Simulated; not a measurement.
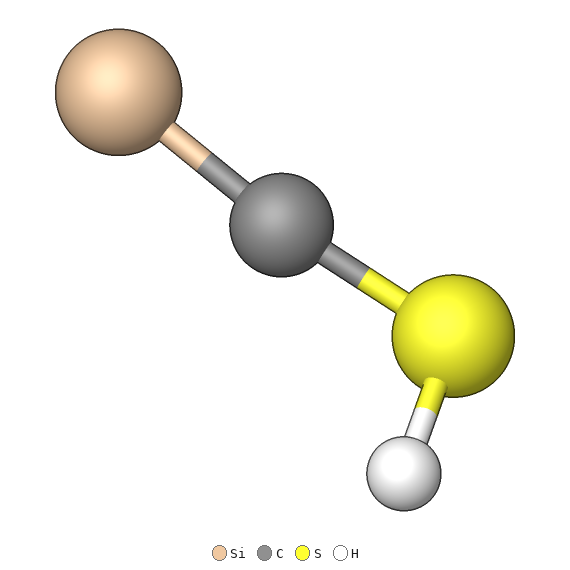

Ball-and-stick drawing of a structure. Every bond is drawn as one stick, whatever its order.

Charge 0, doublet. The geometry was computed by an optimisation with PBE0-D4/def2-TZVP. No frequency run is at hand to confirm it as a minimum.

### Give the formula.

CHSSi, 4 atoms: 1 carbon, 1 hydrogen, 1 sulfur and 1 silicon.

### Count the bonded pairs by element.

1 C–Si, 1 C–S, 1 S–H. Sticks follow a distance rule.

A run of the PBE0-D4/def2-TZVP calculation behind this (4 atoms in its input) took 24 s (wall time) on 2 threads of Intel Xeon Platinum 8175M. The host was shared with other jobs. The program was a development build.
